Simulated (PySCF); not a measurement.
# Atomic calculation for Cm⁺

- system: Cm⁺, configuration 1s2 2s2 2p6 3s2 3p6 3d10 4s2 4p6 4d10 4f14 5s2 5p6 5d10 5f7 6s2 6p6 7s2, multiplicity 8.
- method: unrestricted HF, cc-pVDZ-X2C, spin-free X2C-1e, Gaussian nucleus (PySCF)

**Input**
```python
from pyscf import gto, scf, dft, mp, cc
import basis_set_exchange as bse
mol = gto.M(atom="Cm 0 0 0", charge=1, spin=7, symmetry="D2h",
            basis=gto.basis.parse(bse.get_basis("cc-pVDZ-X2C", elements=["Cm"], fmt="nwchem")),
            nucmod="G")
mf = scf.UHF(mol).sfx2c1e()
mf.irrep_nelec = {'Ag': (13, 13), 'B1g': (3, 3), 'B2g': (3, 3), 'B3g': (3, 3), 'Au': (2, 1), 'B1u': (9, 7), 'B2u': (9, 7), 'B3u': (9, 7)}
mf.kernel()
```

The script is an equivalent of what the driver set up; the driver started from orbitals of its own, so the log can be shorter than this script's would be, and it computed the properties (radii, ⟨L²⟩, response) afterwards. It held the occupations shell by shell, which the script's counts by irreducible representation don't always enforce.

**The program's output (extracts)**
```
damping factor = 0
level_shift factor = 0
DIIS = <class 'pyscf.scf.diis.CDIIS'>
diis_start_cycle = 1
diis_space = 10
diis_damp = 0
SCF conv_tol = 1e-09
SCF conv_tol_grad = None
number electrons alpha = 51  beta = 44
cycle= 1 E= -31218.7686613247  delta_E= -5.71e-10  |g|= 9.17e-06  |ddm|= 0.000373
converged SCF energy = -31218.7686613247  <S^2> = 15.761095  2S+1 = 8.0027733
```

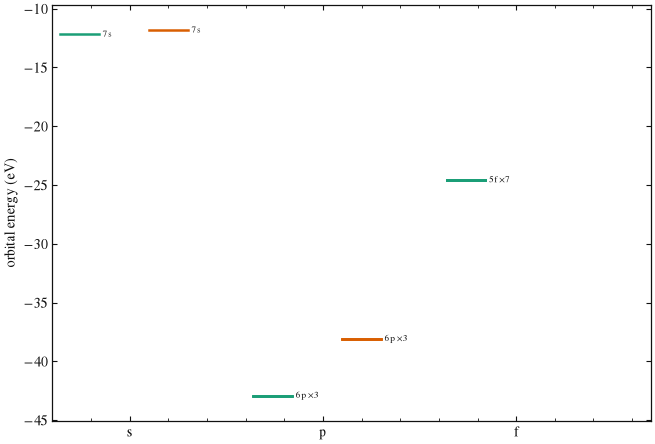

Fig. 1: Orbital energies of the mean field, from the top down to −42.9 eV, by angular momentum, α spin at the left of each column and β at the right; ×n counts the orbitals under one label. The highest filled orbital is 7s β at −11.8 eV, the lowest empty one d α at −4.52 eV.

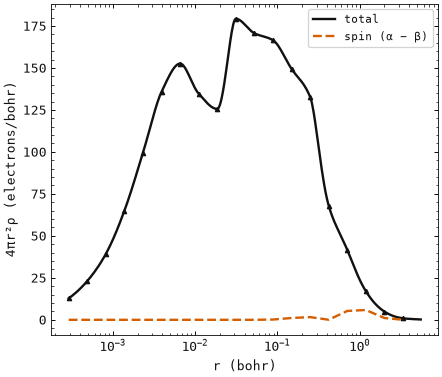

Fig. 2: Spherically averaged radial density 4πr²ρ of the mean field and its spin part; markers are the stored points, which are sparse, and the line is a monotone interpolation between them. The largest stored value is 179 electrons/bohr at r = 0.031 bohr. Root-mean-square radii of the shells: 5p 0.733, 5d 0.862, 5f 1.29, 6s 1.45, 6p 1.78, 7s 3.93 bohr.

**Key numbers**

| quantity | value |
| --- | --- |
| outcome | converged |
| total energy | −31218.7687 hartree |
| ⟨S²⟩ | 15.761 |
| SCF iterations | 1 |
| hardware | 1 CPU thread, shared host |
| CPU time | 1.4 s (integrals apart) |

**Remarks**

Radii and densities are those of the two-component orbitals, without the picture-change correction, so the innermost s shells come out slightly too small (about 1 % for 1s near Z = 40, more for heavier atoms).
